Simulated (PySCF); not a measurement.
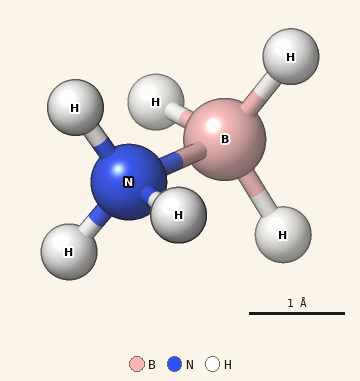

**Figure 1.** The structure (ball-and-stick view, seen at a tilt). Bond lengths as drawn: B–H 1.21 Å, B–N 1.64 Å and H–N 1.01 Å.

**Run report: BNH$_{6}$, polarizability calculation**

BNH$_{6}$, SMILES [BH3-][NH3+], computed with CAM-B3LYP/cc-pVDZ, RKS (PySCF 2.14.0).

The geometry comes from this level: PBE0-D4/def2-TZVP.

Input (run.py):
```python
import numpy
from pyscf import gto, dft
from pyscf.prop.polarizability import rks

molecule = gto.M(
    atom='''
B     -0.191300     0.250800    -0.775400
N      0.206500    -0.255100     0.731700
H     -0.078200    -0.728400    -1.481000
H     -1.332600     0.649700    -0.687200
H      0.604400     1.126600    -1.038400
H      0.140800     0.507000     1.398700
H      1.156600    -0.611300     0.755300
H     -0.414000    -0.996500     1.040500
''',
    basis='cc-pvdz',
    max_memory=40,
    verbose=3,
)

myscf = dft.RKS(molecule)
myscf.xc = 'cam-b3lyp'
myscf.max_cycle = 60
myscf.grids.level = 4
myscf.conv_tol = 1e-08
myscf.direct_scf_tol = 1e-10
myscf.kernel()

energy = myscf.e_tot
print('Final energy', energy)
pol = rks.Polarizability(myscf)
alpha = pol.polarizability()
print('isotropic polarizability %.4f bohr^3' % (numpy.trace(alpha) / 3))
alpha_w = pol.polarizability_with_freq(freq=0.0774)
```

Hardware: 1 thread of Arm Neoverse V2, 24 GiB of memory available, shared host.

Launched with:
```bash
OMP_NUM_THREADS=1 python run.py
```

Log:
```
converged SCF energy = -83.1590641246583
Final energy -83.15906412465831
isotropic polarizability 25.7337 bohr^3
```

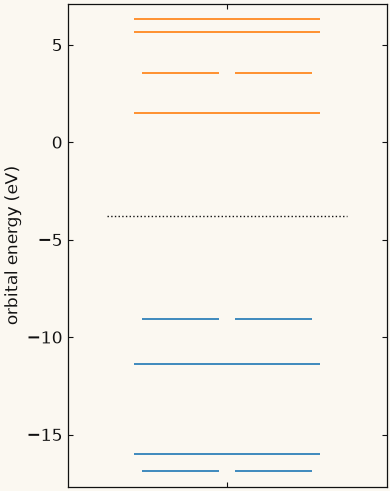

**Figure 2.** Orbital energies near the frontier; the dotted line parts filled from empty levels, and levels within 0.02 eV of each other stand side by side. Highest filled −9.07 eV, lowest empty 1.49 eV, 10.56 eV apart.

Key numbers:

```csv
quantity,value
outcome,converged
total energy,−83.159064 hartree
basis functions,58
HOMO,−9.07 eV
LUMO,1.49 eV
dipole moment,5.61 D
wall time,2.1 min
peak memory,0.34 GiB
```
